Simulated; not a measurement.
# Single-point calculation, with input and output: Rb$_{2}$SbF$_{6}$

System: Rb$_{2}$SbF$_{6}$ (P1, 9 atoms in the cell).
Method: DFT, r2SCAN, plane waves, PAW, no spin polarisation (unnamed code).

The structure is a generated one, with these elements put on the sites of a known structure type; it need not be a known phase. Figures and captions count atoms from 1; the log counts them from 0 in places.

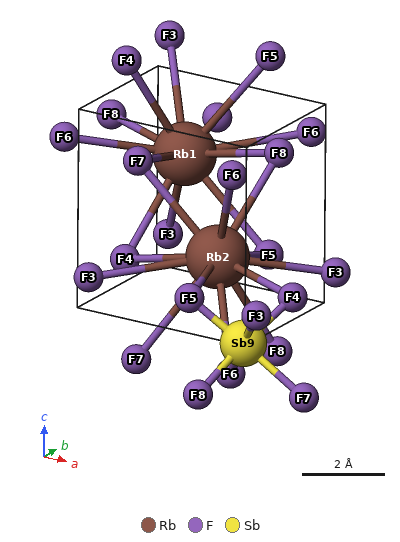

Fig. 1: The structure as given in the input (ball-and-stick view of the cell of the calculation, seen slightly off an axis; bonded neighbours outside the cell are drawn too; atoms are numbered from 1 in the order of the input).

## Results in brief

- outcome: converged
- space group (tolerance 0.01 Å): P1 (1)
- electrons treated: 75
- free energy: −17900.6066 eV
- Fermi energy: 8.748 eV
- pressure: 17.14 GPa
- largest force (length of the vector): 9.497 eV/Å
- hardware: 1 thread of Intel Xeon (Granite Rapids), 176 GiB of memory available, shared host
- wall time: 31 s
- peak memory: 0.74 GiB

## Remarks

Settings chosen away from the usual ones: hamiltonian.pseudopotentials set to {"kind": "paw", "source": "jth"} (from {"kind": "paw"}). Notes on the run: the cutoff is below the recommended one. The cell holds an odd number of electrons but the run has no spin polarisation, so it comes out as a metal.

## Input file
```yaml
crystal:
  lattice:
    - [6.07573917, 0.08849667, -0.09308847]
    - [-2.96122976, 5.24592398, 0.07919422]
    - [-0.07661444, 0.03102848, 4.92896429]
  atoms:
    - { symbol: Rb, position: [0.321503, 0.661351, 0.693147] }
    - { symbol: Rb, position: [0.670759, 0.34544, 0.310355] }
    - { symbol: F, position: [0.136857, 0.850066, 0.212229] }
    - { symbol: F, position: [0.140503, 0.301347, 0.206807] }
    - { symbol: F, position: [0.73338, 0.859419, 0.221434] }
    - { symbol: F, position: [0.847337, 0.144434, 0.79989] }
    - { symbol: F, position: [0.29187, 0.132426, 0.767704] }
    - { symbol: F, position: [0.863614, 0.702892, 0.794124] }
    - { symbol: Sb, position: [0.986403, 0.010413, 0.008521] }
kpoints:
  mp_grid: { grid: [4, 4, 4], shift: [0.0, 0.0, 0.0] }
magnetization:
  spin_polarized: false
scf:
  occupations: { method: gaussian, width: 0.0845 }
hamiltonian:
  pseudopotentials: { kind: paw, source: jth }
  xc: r2scan
basis:
  ecutwfc: 500
output:
  forces: true
  stress: true
  eigenvalues: true
  write_density: true
  write_potential: true
  elf: true
  volumetric_format: npy
```

Launched with:
```bash
dft run input.yaml --threads 1 --pin off --max-ram 2560MiB --backend cpu --events-out ev --progress --plain --runs-dir out
```

## What the program printed
```
Warning: basis.ecutwfc = 500 eV is below the records' recommended 1950 eV, and the density's cutoff is lower with it unless basis.ecutrho_ratio is high enough to keep the records' density cutoff: compare with a run at a higher cutoff
Warning: [file] the checks of this Rb dataset prove no rule for summing its radial tables, as where they were carried onto another mesh than they were made on, and Gregory's rule is taken, under which a leading mesh point left out moves its sums only by what lay on the interval it spanned. That does not make them correct, and they differ from Quantum ESPRESSO's on this file; a re-export a fraction of a mesh step off can move them. hamiltonian.pseudopotentials.radial_quadrature: simpson_from_first_knot sums it by `pw.x`'s rule; on a PAW file no value gives `pw.x`'s numbers. What more to know: hamiltonian.pseudopotentials.radial_quadrature, in the input reference
Warning: [file] the checks of this F dataset prove no rule for summing its radial tables, as where they were carried onto another mesh than they were made on, and Gregory's rule is taken, under which a leading mesh point left out moves its sums only by what lay on the interval it spanned. That does not make them correct, and they differ from Quantum ESPRESSO's on this file; a re-export a fraction of a mesh step off can move them. hamiltonian.pseudopotentials.radial_quadrature: simpson_from_first_knot sums it by `pw.x`'s rule; on a PAW file no value gives `pw.x`'s numbers. What more to know: hamiltonian.pseudopotentials.radial_quadrature, in the input reference
Warning: [file] the checks of this Sb dataset prove no rule for summing its radial tables, as where they were carried onto another mesh than they were made on, and Gregory's rule is taken, under which a leading mesh point left out moves its sums only by what lay on the interval it spanned. That does not make them correct, and they differ from Quantum ESPRESSO's on this file; a re-export a fraction of a mesh step off can move them. hamiltonian.pseudopotentials.radial_quadrature: simpson_from_first_knot sums it by `pw.x`'s rule; on a PAW file no value gives `pw.x`'s numbers. What more to know: hamiltonian.pseudopotentials.radial_quadrature, in the input reference
Engine: dft, x86_64-unknown-linux-gnu
Pseudopotentials: kind: paw
Pseudopotential: Rb, paw, valence charge 9, recommended cutoff 660 eV (normal), Rb.paw
Pseudopotential: F, paw, valence charge 7, recommended cutoff 1500 eV (normal), F.paw
Pseudopotential: Sb, paw, valence charge 15, recommended cutoff 1950 eV (normal), Sb.paw
Functional definition: r2SCAN
  parameter k0 = 0.174
  parameter k1 = 0.065
  parameter a1 = 4.9479
  exchange = r2scan_x(k0 = k0, k1 = k1, a1 = a1)
  correlation = r2scan_c
Crystal: 9 atoms, lattice volume = 158.348 Å³
Basis set: ecut = 500 eV, 3999 PW (Γ), exchange–correlation on 180×180×144 points (64 copies of the dense FFT grid, shifted against one another)
Bands: 47, of which v1, the nominal top of the filled ones, is band 38 counted from 1 (37 counted from 0)
Symmetry: 1 space group operations
Space group: P1 (ITA 1), of the structure as read, at distance tolerance 5.4e-5 Å
k-points: 36 of 64 (time reversal used)
Non-local potential: Rb, projectors of the file, l = 0: 2, l = 1: 2, l = 2: 1
Non-local potential: F, projectors of the file, l = 0: 2, l = 1: 2
Non-local potential: Sb, projectors of the file, l = 0: 2, l = 1: 2, l = 2: 2
PAW form: soft (Blöchl's): semilocal exchange-correlation on the pseudo side does not see the compensation charge
PAW frozen core: Rb, regenerated for the run's functional (the file was generated under x = pbe(κ = 0.804, μ = 0.2195149727645171), c = pbe(β = 0.06672455060314922))
PAW frozen core: F, regenerated for the run's functional (the file was generated under x = pbe(κ = 0.804, μ = 0.2195149727645171), c = pbe(β = 0.06672455060314922))
PAW frozen core: Sb, regenerated for the run's functional (the file was generated under x = pbe(κ = 0.804, μ = 0.2195149727645171), c = pbe(β = 0.06672455060314922))
PAW one-centre angular grid: Rb, 302 points (default); XC on 160 Gauss nodes
PAW one-centre angular grid: F, 302 points (default); XC on 160 Gauss nodes
PAW one-centre angular grid: Sb, 590 points (default); XC on 209 of its mesh's 947 points in the sphere
Initial density: superposition of atomic densities (chi_scale 0.1, normalization cell, long waves kept (reshape's long-wave potential 0.04 eV rms))
Initial wavefunctions: pseudopotential atomic-orbital guess
Functional: x = r2scan, c = r2scan; τ floored in thin density (d = 2e-4 eV/Å³)
SCF iter   1: F=—  HF=-17905.541850 eV  |F-HF|=—  |Δ(HF+E_count)|=         —  Δρ=8.53e-2  dr2=1.28e1  dr2_τ=4.09e-1  ethr=3.10e-3  ⟨swp⟩=9.0  Hψ=9645  notcnv=0
preconditioner: auto → LDOS  [metal: Δε(μ)=0.073 eV  Ē_g=12.879 eV  σ=0.085 eV  W_gap=0.39  n_scr=36 (ndim 8)  ℏωp=20.7 eV  f_vac=0.028  D(μ)=2.33/eV (n_scr^D=8)  β→1.0]
SCF iter   2: F=—  HF=-17900.913465 eV  |F-HF|=—  |Δ(HF+E_count)|=    4.63e0  Δρ=3.63e-2  dr2=1.47e0  dr2_τ=7.57e-1  ethr=3.10e-3  ⟨swp⟩=4.4  Hψ=4009  notcnv=0  defer=97
SCF iter   3: F=—  HF=-17900.633690 eV  |F-HF|=—  |Δ(HF+E_count)|=   2.80e-1  Δρ=1.38e-2  dr2=1.69e-1  dr2_τ=4.40e-2  ethr=1.96e-3  ⟨swp⟩=3.7  Hψ=3421  notcnv=0  defer=94
SCF iter   4: F=—  HF=-17900.609305 eV  |F-HF|=—  |Δ(HF+E_count)|=   2.44e-2  Δρ=3.08e-3  dr2=1.31e-2  dr2_τ=5.85e-3  ethr=2.25e-4  ⟨swp⟩=2.1  Hψ=3069  notcnv=0  defer=93
SCF iter   5: F=—  HF=-17900.608026 eV  |F-HF|=—  |Δ(HF+E_count)|=   1.28e-3  Δρ=1.33e-3  dr2=4.87e-3  dr2_τ=1.09e-4  ethr=1.75e-5  ⟨swp⟩=2.4  Hψ=2699  notcnv=0  defer=93
SCF iter   6: F=—  HF=-17900.606959 eV  |F-HF|=—  |Δ(HF+E_count)|=   1.07e-3  Δρ=8.44e-4  dr2=1.29e-3  dr2_τ=5.53e-5  ethr=6.49e-6  ⟨swp⟩=2.5  Hψ=2520  notcnv=0  defer=93
SCF iter   7: F=—  HF=-17900.606680 eV  |F-HF|=—  |Δ(HF+E_count)|=   2.79e-4  Δρ=3.49e-4  dr2=1.46e-4  dr2_τ=1.94e-5  ethr=1.72e-6  ⟨swp⟩=2.0  Hψ=2459  notcnv=0  defer=93
SCF iter   8: F=—  HF=-17900.606641 eV  |F-HF|=—  |Δ(HF+E_count)|=   3.90e-5  Δρ=9.54e-5  dr2=1.00e-5  dr2_τ=1.23e-6  ethr=1.94e-7  ⟨swp⟩=2.0  Hψ=2517  notcnv=0  defer=93
SCF iter   9: F=—  HF=-17900.606579 eV  |F-HF|=—  |Δ(HF+E_count)|=   6.19e-5  Δρ=3.33e-5  dr2=1.11e-6  dr2_τ=1.15e-7  ethr=1.33e-8  ⟨swp⟩=2.0  Hψ=2973  notcnv=0  defer=93
SCF iter  10: F=—  HF=-17900.606579 eV  |F-HF|=—  |Δ(HF+E_count)|=   1.44e-7  Δρ=1.44e-5  dr2=2.28e-7  dr2_τ=2.51e-8  ethr=1.49e-9  ⟨swp⟩=2.2  Hψ=2434  notcnv=0  defer=93
SCF iter  11: F=-17900.606579 eV  HF=-17900.606579 eV  |F-HF|=2.58e-8  |Δ(HF+E_count)|=   4.67e-8  Δρ=5.47e-6  dr2=3.60e-8  dr2_τ=4.30e-9  ethr=1.33e-10  ⟨swp⟩=21.8  Hψ=15719  notcnv=0
SCF 1 converged in 11 iterations: F = -17900.606579 eV  dr2 = 3.60e-8
  greatest PAW one-centre occupation: 0.997 electrons in one spin orbital (limit 2), on the Sb atom at site 8 (counted from 0), in its partial waves of l = 2
```

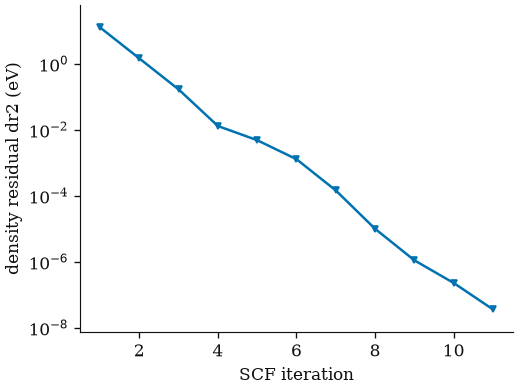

Fig. 2: Convergence of the self-consistent field: density residual dr2 against the SCF iteration. The residual falls at every step.

```
SCF converged after 11 iterations
Free energy (F): -17900.606579 eV
Harris-Foulkes:  -17900.606579 eV  (|F-HF|=2.58e-8)
Internal energy: -17900.597078 eV  (E = F + TS)
E sigma→0 (E₀):  -17900.601829 eV
Entropy (-TS):   -0.009501 eV (-1.056 meV/atom)
Fermi energy:    8.748106 eV
--- Per-component energies (eV) ---
  E_band       = -664.173218
  E_kinetic    = 2177.105919
  E_local      = -7917.878136  (includes V_loc(G=0)·N_el)
  E_nonlocal   = 866.123910
  E_hartree    = 3021.404122
  E_xc         = -961.779126
  E_vxc        = -1313.473364  (∫ρ·V_xc dr)
  E_paw        = -10870.706307  (= ΣΔE_a)
  E_vpaw       = -607.947205  (= ΣTr[D̂ρ^β])
  E_aug_tail   = 0.007935  (compensation charges beyond the density's cutoff)
  E_vtau       = 89.072528  (kinetic-family band-sum trace: ∫τ·v_τ [+ j·A + Jᵃ·Aᵃ] dr)
  E_ewald      = -4214.909184
  E_core_change = 0.033789  (= ΣΔE_core)
  E_smearing   = -0.009501  (= −TS)
  E_closure    = 0.000000  (closes the sum)
  Σ components = -17900.606579   (vs F -17900.606579, Δ=0.00e0)
--- Forces (eV/Å), atoms counted from 1 ---
  atom   1  Rb    -0.11002212     0.11386924    -0.00250765
  atom   2  Rb    -0.19965706    -0.03154264     0.04658843
  atom   3  F      2.79254264    -1.43655608     2.09355481
  atom   4  F      0.04079444     3.76286504     2.49458396
  atom   5  F     -5.50425485    -3.52430069     4.71633695
  atom   6  F     -6.54748418     3.34352879    -5.05301124
  atom   7  F      0.88286923     0.73546067    -0.56108726
  atom   8  F     -0.37261751    -1.72836407    -1.02440200
  atom   9  Sb     9.01783920    -1.23496654    -2.71013585
  max |Σ_I F_I| component: 7.99e-5 eV/Å
--- Stress (GPa, compression-positive) ---
       19.291312      -1.290849       3.142186
       -1.290848      15.743541      -3.983087
        3.142186      -3.983087      16.397106
  P = ⅓ Tr σ = 17.1440 GPa (171.440 kbar)
--- Band table (eV; the first three rows and the last of 36) ---
  k-point 0: bands = ["-26.2229", "-25.8415", "-24.8670", "-24.8613", "-24.8468", "-22.2935", "-21.7842", "-21.7512", "-20.8395", "-20.3682", "-19.7913", "-18.8859", "-18.5704", "-5.8282", "-5.6279", "-5.5919", "-5.3249", "-5.2825", "-5.2738", "-5.1984", "-2.8766", "-2.6381", "-2.5021", "-1.3728", "-1.2359", "-0.8795", "-0.7180", "-0.3315", "-0.2661", "0.1593", "0.2468", "0.3328", "0.4848", "0.7513", "1.1694", "1.4221", "1.5086", "7.5120", "11.3403", "11.7217", "12.3940", "12.6047", "12.6748", "12.7784", "13.2625", "13.4845", "13.7444"]
  k-point 1: bands = ["-26.2241", "-25.8421", "-24.8670", "-24.8613", "-24.8466", "-22.2558", "-21.8071", "-21.7561", "-20.8411", "-20.3617", "-19.7902", "-18.8969", "-18.5812", "-5.8241", "-5.6191", "-5.5922", "-5.4407", "-5.3534", "-5.3142", "-5.0775", "-2.8368", "-2.6035", "-2.4635", "-1.2729", "-1.2517", "-0.8961", "-0.7730", "-0.3393", "-0.2661", "0.1754", "0.2380", "0.2915", "0.5380", "0.7186", "1.1419", "1.4007", "1.5063", "8.0412", "10.9833", "11.6940", "11.9881", "12.4115", "12.5479", "12.7639", "13.7579", "13.9596", "14.3371"]
  k-point 2: bands = ["-26.2253", "-25.8427", "-24.8670", "-24.8614", "-24.8463", "-22.2114", "-21.8406", "-21.7572", "-20.8429", "-20.3548", "-19.7888", "-18.9080", "-18.5920", "-5.8592", "-5.6077", "-5.5871", "-5.4517", "-5.3911", "-5.3583", "-5.0589", "-2.7909", "-2.5670", "-2.4233", "-1.2863", "-1.0793", "-0.9920", "-0.8495", "-0.3547", "-0.2460", "0.2025", "0.2228", "0.2517", "0.6078", "0.6625", "1.1131", "1.3942", "1.5086", "8.6757", "10.7914", "11.4906", "11.8166", "12.1477", "12.3224", "12.6558", "14.3920", "14.7848", "14.8270"]
  k-point 35: bands = ["-26.2257", "-25.8429", "-24.8669", "-24.8615", "-24.8463", "-22.1807", "-21.8281", "-21.7822", "-20.8514", "-20.3558", "-19.7956", "-18.9249", "-18.5983", "-5.6085", "-5.5591", "-5.4824", "-5.4379", "-5.3461", "-5.2852", "-5.1699", "-2.8378", "-2.5871", "-2.5287", "-1.3067", "-1.1032", "-1.0607", "-0.8426", "-0.4059", "-0.2352", "0.0091", "0.0735", "0.1746", "0.5654", "0.6305", "1.0562", "1.3026", "1.4950", "9.0720", "11.7592", "12.0564", "12.0772", "12.5593", "12.7997", "13.0008", "13.1286", "14.3243", "14.5983"]
```

## File rho_z.tsv
```
# z_ang	rho[e/angstrom^3]
# format = dft-planar-average/11
# lattice	6.075739170	0.088496670	-0.093088470
# lattice	-2.961229760	5.245923980	0.079194220
# lattice	-0.076614440	0.031028480	4.928964290
# sites	9
# site	37	-0.058148962	3.519356313	3.438943765
# site	37	3.028651847	1.881141761	1.494645635
# site	9	-1.701993108	4.478078146	1.100649667
# site	9	-0.054542526	1.599694408	1.030130049
# site	9	1.893923431	4.580219189	1.091232074
# site	9	4.659213218	0.857495658	3.875190279
# site	9	1.322364967	0.744346940	3.767303243
# site	9	3.104827334	3.788385422	3.889481316
# site	51	5.961639227	0.142183581	-0.048998392
0.000000	4.633785e-1
0.136935	4.616167e-1
0.273870	4.355865e-1
0.410805	4.181652e-1
0.547740	4.580098e-1
0.684675	5.929150e-1
0.821610	7.862716e-1
0.958544	9.406648e-1
1.095479	9.807451e-1
1.232414	8.839187e-1
1.369349	6.871937e-1
1.506284	4.827808e-1
1.643219	3.441654e-1
1.780154	2.655967e-1
1.917089	2.139723e-1
2.054024	1.703920e-1
2.190959	1.309759e-1
2.327894	1.022173e-1
2.464829	9.109923e-2
2.601764	1.006852e-1
2.738699	1.287788e-1
2.875633	1.688760e-1
3.012568	2.146039e-1
3.149503	2.686619e-1
3.286438	3.494241e-1
3.423373	4.852708e-1
3.560308	6.785178e-1
3.697243	8.668703e-1
3.834178	9.640397e-1
3.971113	9.282778e-1
4.108048	7.767799e-1
4.244983	5.801811e-1
4.381918	4.308769e-1
4.518853	3.751807e-1
4.655787	3.911300e-1
4.792722	4.332781e-1
```

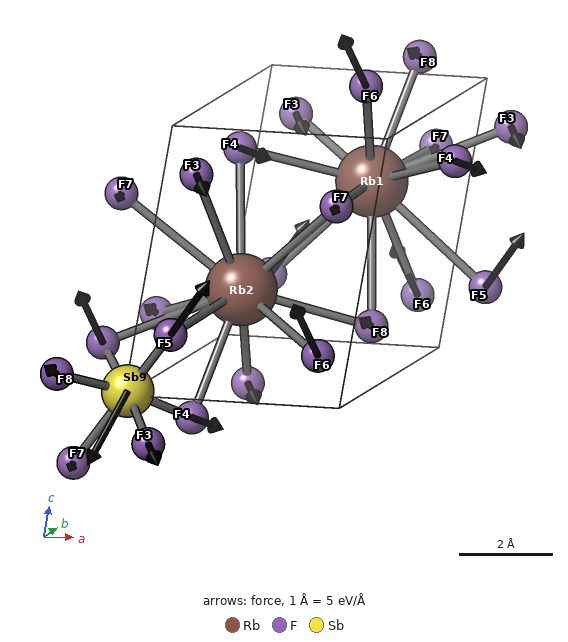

Fig. 3: Forces on the atoms as black arrows (ball-and-stick view of the cell of the calculation, set on other vectors, seen slightly off an axis; bonded neighbours outside the cell are drawn too; atoms are numbered from 1 in the order of the input); the smallest are left out. The largest act on Sb9 (9.50 eV/Å); F6 (8.92 eV/Å); F5 (8.06 eV/Å); F4 (4.51 eV/Å), among others. The geometry is not a stationary point of this energy.

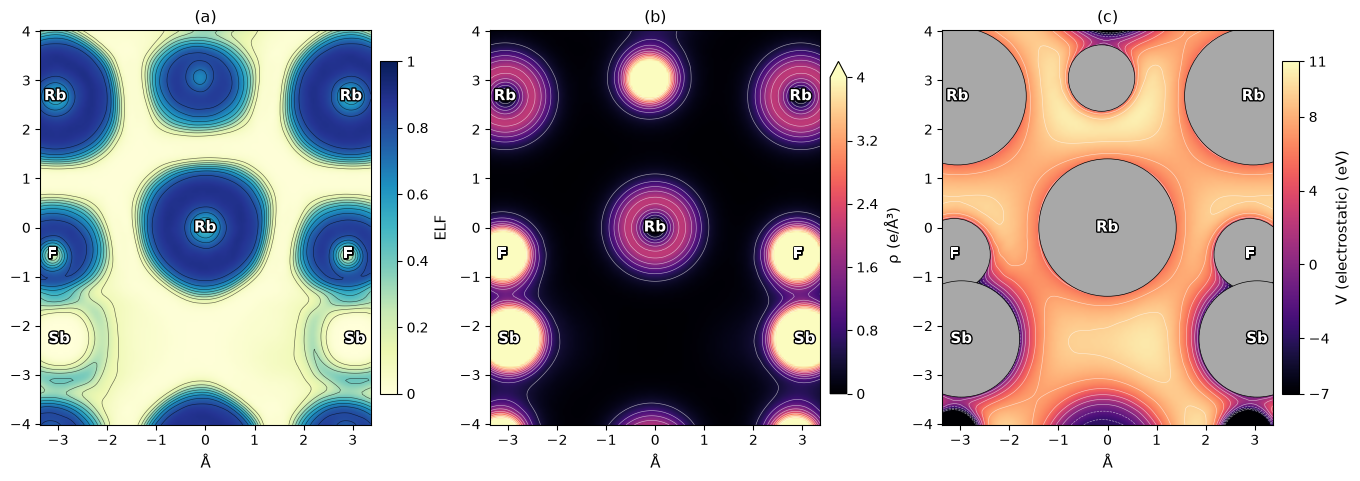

Fig. 4: (a) electron localisation function; (b) valence electron density; (c) electrostatic potential energy of an electron on the (101̄) plane of the conventional cell. Grey discs, where drawn, cover atomic cores. The section cuts through Rb, F and Sb sites. Sb–F (1.73 Å): the density is about 1.3 e/Å³ at the midpoint; the ELF is about 0.50 at the midpoint. Rb–F (2.96 Å): ρ at the midpoint is about 0.08 e/Å³; the ELF is about 0.05 at the midpoint (no shared pair; the contact is polar). Away from the nuclei the density in this plane falls to 0.01 e/Å³ at its lowest. The strong features right at Rb lie inside the PAW spheres (semicore, d or f shells) and say nothing about bonding. Outside the cores the potential energy rises away from the atoms and is highest about 1.1 Å from the nearest atoms; outside the discs it spans about 17 eV, and its zero is arbitrary. The fields are those of the smooth PAW valence density.

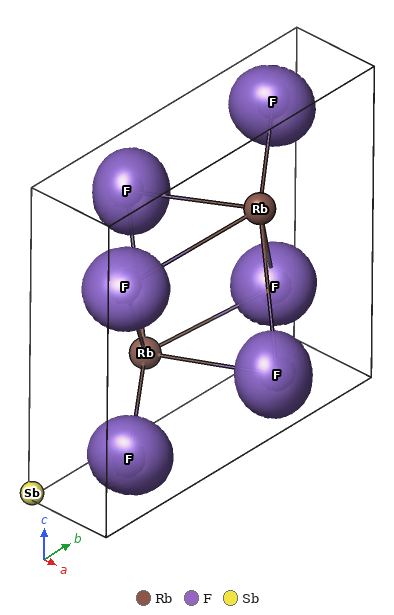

Fig. 5: Isosurface of the ELF at 0.7 (purple), seen slightly off an axis. Core shells and regions of very low density are left out. Sticks mark near contacts. The outline is the cell set on symmetry axes. Along the contacts the grid gives the following. Sb–F (1.73 Å): the ELF is about 0.50 at the midpoint. Rb–F (2.96 Å): the ELF is about 0.05 at the midpoint (no shared pair; the contact is polar).
